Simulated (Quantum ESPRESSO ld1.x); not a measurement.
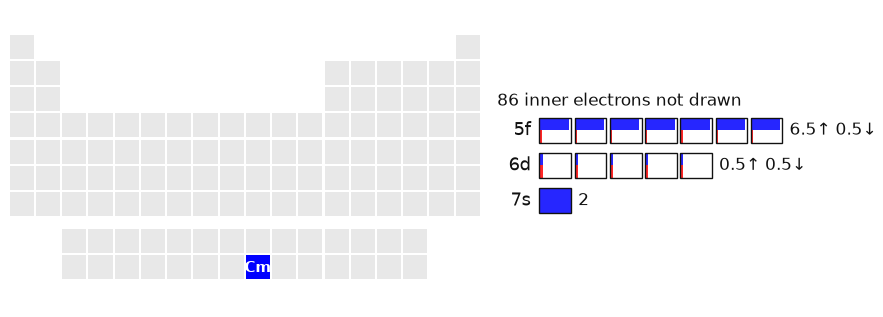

Left, the place of curium in the periodic table; right, the outer shells as the input fills them: a box for each of the 2l + 1 orbitals, shaded by the share of the shell that is filled, up spin in the upper half and down spin in the lower, with the electron count at the right.

Run report: Cm, atomic calculation

The neutral curium atom in the configuration [Rn] 5f7 6d1 7s2 (5f: 6.5 up, 0.5 down, 6d: 0.5 up, 0.5 down). Computed at this level: scalar-relativistic Kohn-Sham, LDA (Slater exchange, Perdew-Wang correlation), spin-polarised, spherical densities, point nucleus (Quantum ESPRESSO ld1.x 7.5).

Results in brief:

- outcome: converged
- total energy: −31210.5524 hartree
- kinetic energy: 37484.2731 hartree
- electron–nucleus energy: −79732.3085 hartree
- Hartree energy: 11532.5763 hartree
- exchange–correlation energy: −495.093210 hartree
- radius at density 0.001 e/bohr³: 5.20 bohr
- SCF iterations: 36
- hardware: 1 CPU thread, shared host
- wall time: 2.4 s

Input:
```
 &input
    atom='Cm',
    iswitch=1,
    rel=1,
    lsd=1,
    dft='PW',
    config='[Rn] 5f6.5 5f0.5 6d0.5 6d0.5 7s2',
    verbosity='high',
    prefix='ld1',
    max_out_wfc=37,
    file_charge='ld1.rho',
 /
```

The program's output:
```
     Program LD1 v.7.5 starts

     --------------------------- All-electron run ----------------------------

     scalar relativistic calculation

     atomic number is 96.00
     dft =PW   lsd =1 sic =0 latt =0  beta=0.20 tr2=1.0E-14
     Exchange-correlation= PW
                           (   1   4   0   0   0   0   0)
     mesh =2147 r(mesh) =  99.84828 a.u. xmin = -8.00 dx = 0.00800
     1 Ry =  13.60569312 eV, c = 137.03599908

     n l     nl                  e(Ry)          e(Ha)          e(eV)
     1 0     1S 1( 1.00)   -9473.305138039   -4736.652569020-128890.8825686
     2 0     2S 1( 1.00)   -1800.937423304    -900.468711652 -24503.0019152
     2 1     2P 1( 3.00)   -1471.424774191    -735.712387095 -20019.7539312
     3 0     3S 1( 1.00)    -461.092429279    -230.546214640  -6273.4820941
     3 1     3P 1( 3.00)    -370.650003264    -185.325001632  -5042.9502004
     4 0     4S 1( 1.00)    -120.539606568     -60.269803284  -1640.0248961
     4 1     4P 1( 3.00)     -91.071613542     -45.535806771  -1239.0924261
     3 2     3D 1( 5.00)    -297.664756771    -148.832378385  -4049.9353342
     5 0     5S 1( 1.00)     -27.574066481     -13.787033240   -375.1642867
     5 1     5P 1( 3.00)     -18.257316454      -9.128658227   -248.4034449
     4 2     4D 1( 5.00)     -63.344209263     -31.672104631   -861.8418723
     6 0     6S 1( 1.00)      -4.228351834      -2.114175917    -57.5296575
     5 2     5D 1( 5.00)      -8.985522553      -4.492761276   -122.2542624
     4 3     4F 1( 7.00)     -34.587171013     -17.293585507   -470.5824348
     6 1     6P 1( 3.00)      -1.987968479      -0.993984239    -27.0476891
     5 3     5F 1( 6.50)      -0.602257302      -0.301128651     -8.1941280
     5 3     5F 2( 0.50)      -0.368060758      -0.184030379     -5.0077217
     6 2     6D 1( 0.50)      -0.184131708      -0.092065854     -2.5052395
     6 2     6D 2( 0.50)      -0.133822296      -0.066911148     -1.8207451
     7 0     7S 1( 1.00)      -0.357508463      -0.178754232     -4.8641504
     1 0     1S 2( 1.00)   -9473.305206022   -4736.652603011-128890.8834936
     2 0     2S 2( 1.00)   -1800.934323127    -900.467161564 -24502.9597351
     2 1     2P 2( 3.00)   -1471.421862037    -735.710931018 -20019.7143093
     3 0     3S 2( 1.00)    -461.041674206    -230.520837103  -6272.7915362
     3 1     3P 2( 3.00)    -370.597156549    -185.298578274  -5042.2311843
     4 0     4S 2( 1.00)    -120.501750434     -60.250875217  -1639.5098372
     4 1     4P 2( 3.00)     -91.036521089     -45.518260545  -1238.6149689
     3 2     3D 2( 5.00)    -297.621862452    -148.810931226  -4049.3517272
     5 0     5S 2( 1.00)     -27.407302114     -13.703651057   -372.8953419
     5 1     5P 2( 3.00)     -18.048844598      -9.024422299   -245.5670408
     4 2     4D 2( 5.00)     -63.305605768     -31.652802884   -861.3166450
     6 0     6S 2( 1.00)      -4.002582667      -2.001291333    -54.4579115
     5 2     5D 2( 5.00)      -8.742136404      -4.371068202   -118.9428252
     4 3     4F 2( 7.00)     -34.533331796     -17.266665898   -469.8499149
     6 1     6P 2( 3.00)      -1.822787684      -0.911393842    -24.8002899
     7 0     7S 2( 1.00)      -0.333955114      -0.166977557     -4.5436908

     final scf error:  4.1E-15 reached in  36 iterations

     Etot =  -62421.104714 Ry,  -31210.552357 Ha, -849282.395137 eV
     Total magnetization:    6.00 Bohr mag.

     Ekin =   74968.546223 Ry,   37484.273111 Ha, 1019999.033786 eV
     Encl = -159464.617066 Ry,  -79732.308533 Ha,-2169626.643773 eV
     Eh   =   23065.152549 Ry,   11532.576274 Ha,  313817.387417 eV
     Exc  =    -990.186420 Ry,    -495.093210 Ha,  -13472.172567 eV

     normalization and overlap integrals

     s(1S/1S) =  1.000000  <r> =   0.0128  <r2> =    0.0002  r(max) =   0.0075
     s(1S/2S) = -0.060417
     s(1S/3S) = -0.026311
     s(1S/4S) = -0.013455
     s(1S/5S) = -0.006902
     s(1S/6S) = -0.003125
     s(1S/7S) = -0.000988
     s(2S/2S) =  1.000000  <r> =   0.0537  <r2> =    0.0034  r(max) =   0.0450
     s(2S/3S) = -0.017488
     s(2S/4S) = -0.008495
     s(2S/5S) = -0.004304
     s(2S/6S) = -0.001943
     s(2S/7S) = -0.000614
     s(2P/2P) =  1.000000  <r> =   0.0507  <r2> =    0.0032  r(max) =   0.0390
     s(2P/3P) = -0.012977
     s(2P/4P) = -0.006021
     s(2P/5P) = -0.002927
     s(2P/6P) = -0.001168
     s(3S/3S) =  1.000000  <r> =   0.1386  <r2> =    0.0220  r(max) =   0.1284
     s(3S/4S) = -0.006343
     s(3S/5S) = -0.003082
     s(3S/6S) = -0.001379
     s(3S/7S) = -0.000435
     s(3P/3P) =  1.000000  <r> =   0.1439  <r2> =    0.0241  r(max) =   0.1326
     s(3P/4P) = -0.005151
     s(3P/5P) = -0.002401
     s(3P/6P) = -0.000950
     s(4S/4S) =  1.000000  <r> =   0.2988  <r2> =    0.1007  r(max) =   0.2858
     s(4S/5S) = -0.002279
     s(4S/6S) = -0.000991
     s(4S/7S) = -0.000311
     s(4P/4P) =  1.000000  <r> =   0.3240  <r2> =    0.1191  r(max) =   0.3072
     s(4P/5P) = -0.001819
     s(4P/6P) = -0.000702
     s(3D/3D) =  1.000000  <r> =   0.1312  <r2> =    0.0201  r(max) =   0.1086
     s(3D/4D) = -0.003787
     s(3D/5D) = -0.001573
     s(3D/6D) = -0.000373
     s(5S/5S) =  1.000000  <r> =   0.6129  <r2> =    0.4199  r(max) =   0.5825
     s(5S/6S) = -0.000672
     s(5S/7S) = -0.000208
     s(5P/5P) =  1.000000  <r> =   0.6929  <r2> =    0.5388  r(max) =   0.6516
     s(5P/6P) = -0.000468
     s(4D/4D) =  1.000000  <r> =   0.3353  <r2> =    0.1293  r(max) =   0.3096
     s(4D/5D) = -0.001336
     s(4D/6D) = -0.000311
     s(6S/6S) =  1.000000  <r> =   1.3381  <r2> =    2.0002  r(max) =   1.2259
     s(6S/7S) = -0.000117
     s(5D/5D) =  1.000000  <r> =   0.8054  <r2> =    0.7363  r(max) =   0.7347
     s(5D/6D) = -0.000201
     s(4F/4F) =  1.000000  <r> =   0.3276  <r2> =    0.1251  r(max) =   0.2660
     s(4F/5F) = -0.000690
     s(6P/6P) =  1.000000  <r> =   1.6709  <r2> =    3.1468  r(max) =   1.4735
     s(5F/5F) =  1.000000  <r> =   1.2169  <r2> =    1.8195  r(max) =   0.9191
     s(5F/5F) =  1.000000  <r> =   1.2656  <r2> =    2.0200  r(max) =   0.9191
     s(5F/4F) = -0.000677
     s(6D/6D) =  1.000000  <r> =   3.0463  <r2> =   11.2503  r(max) =   2.2159
     s(6D/6D) =  1.000000  <r> =   3.3608  <r2> =   13.8811  r(max) =   2.3435
     s(6D/3D) = -0.000330
     s(6D/4D) = -0.000274
     s(6D/5D) = -0.000178
     s(7S/7S) =  1.000000  <r> =   3.7402  <r2> =   15.8548  r(max) =   3.1761
     s(1S/1S) =  1.000000  <r> =   0.0128  <r2> =    0.0002  r(max) =   0.0075
     s(1S/2S) = -0.060418
     s(1S/3S) = -0.026312
     s(1S/4S) = -0.013453
     s(1S/5S) = -0.006923
     s(1S/6S) = -0.003087
     s(1S/7S) = -0.000944
     s(2S/2S) =  1.000000  <r> =   0.0537  <r2> =    0.0034  r(max) =   0.0450
     s(2S/3S) = -0.017489
     s(2S/4S) = -0.008494
     s(2S/5S) = -0.004317
     s(2S/6S) = -0.001919
     s(2S/7S) = -0.000587
     s(2P/2P) =  1.000000  <r> =   0.0507  <r2> =    0.0032  r(max) =   0.0390
     s(2P/3P) = -0.012978
     s(2P/4P) = -0.006021
     s(2P/5P) = -0.002937
     s(2P/6P) = -0.001136
     s(3S/3S) =  1.000000  <r> =   0.1386  <r2> =    0.0220  r(max) =   0.1284
     s(3S/4S) = -0.006342
     s(3S/5S) = -0.003091
     s(3S/6S) = -0.001362
     s(3S/7S) = -0.000416
     s(3P/3P) =  1.000000  <r> =   0.1439  <r2> =    0.0241  r(max) =   0.1326
     s(3P/4P) = -0.005151
     s(3P/5P) = -0.002410
     s(3P/6P) = -0.000924
     s(4S/4S) =  1.000000  <r> =   0.2988  <r2> =    0.1007  r(max) =   0.2858
     s(4S/5S) = -0.002285
     s(4S/6S) = -0.000978
     s(4S/7S) = -0.000297
     s(4P/4P) =  1.000000  <r> =   0.3240  <r2> =    0.1191  r(max) =   0.3072
     s(4P/5P) = -0.001826
     s(4P/6P) = -0.000682
     s(3D/3D) =  1.000000  <r> =   0.1312  <r2> =    0.0201  r(max) =   0.1086
     s(3D/4D) = -0.003787
     s(3D/5D) = -0.001579
     s(5S/5S) =  1.000000  <r> =   0.6117  <r2> =    0.4183  r(max) =   0.5825
     s(5S/6S) = -0.000666
     s(5S/7S) = -0.000200
     s(5P/5P) =  1.000000  <r> =   0.6913  <r2> =    0.5364  r(max) =   0.6516
     s(5P/6P) = -0.000457
     s(4D/4D) =  1.000000  <r> =   0.3353  <r2> =    0.1292  r(max) =   0.3096
     s(4D/5D) = -0.001342
     s(6S/6S) =  1.000000  <r> =   1.3496  <r2> =    2.0368  r(max) =   1.2357
     s(6S/7S) = -0.000111
     s(5D/5D) =  1.000000  <r> =   0.8036  <r2> =    0.7335  r(max) =   0.7288
     s(4F/4F) =  1.000000  <r> =   0.3275  <r2> =    0.1250  r(max) =   0.2660
     s(6P/6P) =  1.000000  <r> =   1.7030  <r2> =    3.2755  r(max) =   1.4973
     s(7S/7S) =  1.000000  <r> =   3.8605  <r2> =   16.8980  r(max) =   3.2794

     ------------------------ End of All-electron run ------------------------
```

Orbitals:

| orbital | occupation | energy (eV) | ⟨r⟩ (bohr) | outer maximum (bohr) |
| --- | --- | --- | --- | --- |
| 1s down | 1 | −128890.9 | 0.01278 | 0.00750 |
| 1s up | 1 | −128890.9 | 0.01278 | 0.00750 |
| 2s up | 1 | −24503.0 | 0.05366 | 0.0450 |
| 2s down | 1 | −24503.0 | 0.05366 | 0.0450 |
| 2p up | 3 | −20019.8 | 0.05066 | 0.0390 |
| 2p down | 3 | −20019.7 | 0.05066 | 0.0390 |
| 3s up | 1 | −6273.5 | 0.1386 | 0.128 |
| 3s down | 1 | −6272.8 | 0.1386 | 0.128 |
| 3p up | 3 | −5043.0 | 0.1439 | 0.133 |
| 3p down | 3 | −5042.2 | 0.1439 | 0.133 |
| 3d up | 5 | −4049.9 | 0.1312 | 0.109 |
| 3d down | 5 | −4049.4 | 0.1312 | 0.109 |
| 4s up | 1 | −1640.0 | 0.2988 | 0.286 |
| 4s down | 1 | −1639.5 | 0.2988 | 0.286 |
| 4p up | 3 | −1239.1 | 0.3240 | 0.307 |
| 4p down | 3 | −1238.6 | 0.3240 | 0.307 |
| 4d up | 5 | −861.842 | 0.3353 | 0.310 |
| 4d down | 5 | −861.317 | 0.3353 | 0.310 |
| 4f up | 7 | −470.582 | 0.3276 | 0.266 |
| 4f down | 7 | −469.850 | 0.3275 | 0.266 |
| 5s up | 1 | −375.164 | 0.6129 | 0.583 |
| 5s down | 1 | −372.895 | 0.6117 | 0.583 |
| 5p up | 3 | −248.403 | 0.6929 | 0.652 |
| 5p down | 3 | −245.567 | 0.6913 | 0.652 |
| 5d up | 5 | −122.254 | 0.8054 | 0.735 |
| 5d down | 5 | −118.943 | 0.8036 | 0.729 |
| 6s up | 1 | −57.530 | 1.338 | 1.23 |
| 6s down | 1 | −54.458 | 1.350 | 1.24 |
| 6p up | 3 | −27.048 | 1.671 | 1.47 |
| 6p down | 3 | −24.800 | 1.703 | 1.50 |
| 5f up | 6.5 | −8.194 | 1.217 | 0.919 |
| 5f down | 0.5 | −5.008 | 1.266 | 0.919 |
| 7s up | 1 | −4.864 | 3.740 | 3.18 |
| 7s down | 1 | −4.544 | 3.861 | 3.28 |
| 6d up | 0.5 | −2.505 | 3.046 | 2.22 |
| 6d down | 0.5 | −1.821 | 3.361 | 2.34 |

Slater integrals of the outer shells (hartree):

```tsv
integral	value
F0(6d,6d)	0.3002
F2(6d,6d)	0.1507
F4(6d,6d)	0.0975
F0(6d,7s)	0.2624
G2(6d,7s)	0.1063
F0(6d,5f)	0.3871
F2(6d,5f)	0.1140
F4(6d,5f)	0.0585
G1(6d,5f)	0.0643
G3(6d,5f)	0.0471
G5(6d,5f)	0.0352
F0(6d,6p)	0.3708
F2(6d,6p)	0.1591
G1(6d,6p)	0.1638
```

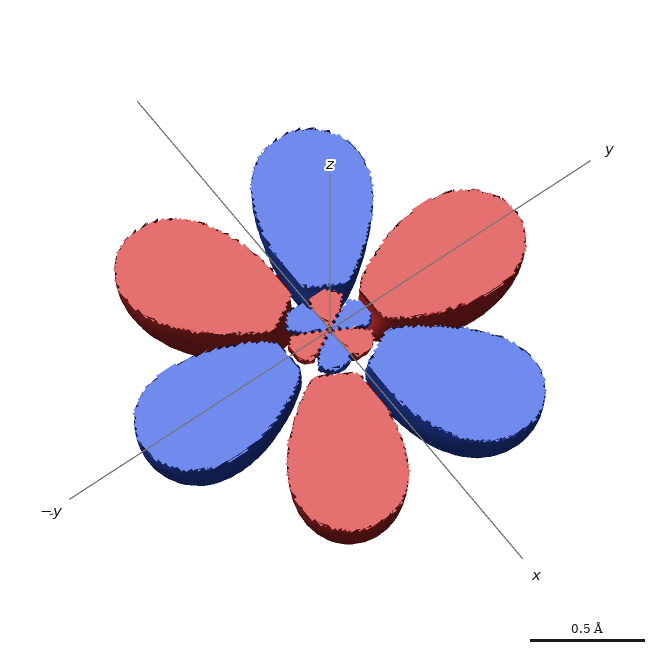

The 5f(y(3x²−y²)) orbital of up spin. The surface of constant |ψ| that holds about 80 % of the electron is drawn, blue where ψ is positive and red where it is negative, with the half in front of the xy plane cut away and the cut face painted. The radial function comes from the spherical calculation and is multiplied by a real spherical harmonic; the overall sign is chosen so that the largest lobe of P(r) is positive; at the scalar-relativistic level it is the large component. It has three nodal planes that hold the z axis and 1 radial node, at r = 0.400 bohr. The outermost maximum of P² lies at 0.919 bohr, ⟨r⟩ = 1.22 bohr, 90 % of the charge lies within 1.95 bohr, and the eigenvalue is −8.19 eV, with 6.5 electrons in the shell for this spin.

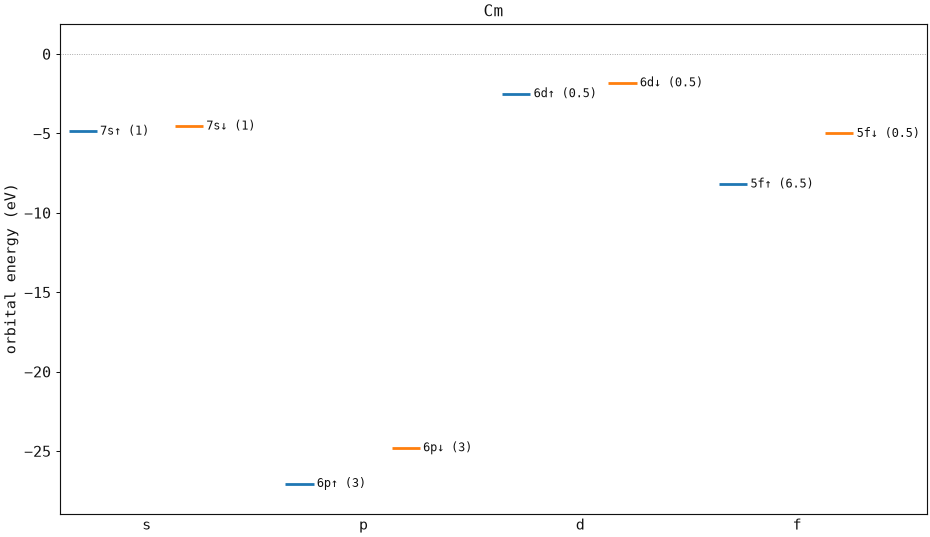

The outer levels are drawn by angular momentum (occupations in brackets, up spins at the left of each column and down spins at the right). The highest occupied level is 6d down at −1.82 eV. The highest 6 occupied levels, from the top down, are 6d down (−1.82 eV), 6d up (−2.51 eV), 7s down (−4.54 eV), 7s up (−4.86 eV), 5f down (−5.01 eV), 5f up (−8.19 eV). The largest exchange splitting (down less up) among the shells drawn in both spins is that of 5f, 3.19 eV. The open 5f shell lies under a filled one.

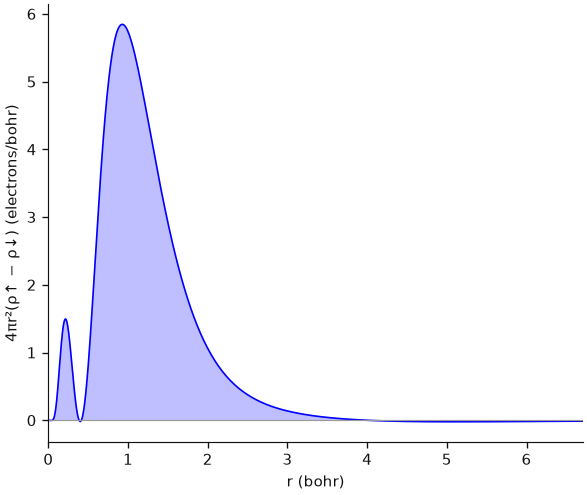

The radial spin density. The curve integrates to 6 unpaired electrons, held by 5f (+6). Its largest value, 5.85 electrons/bohr, lies near r = 0.93 bohr. Regions of the opposite sign hold 0.063 electrons in all, from the polarisation of filled shells.
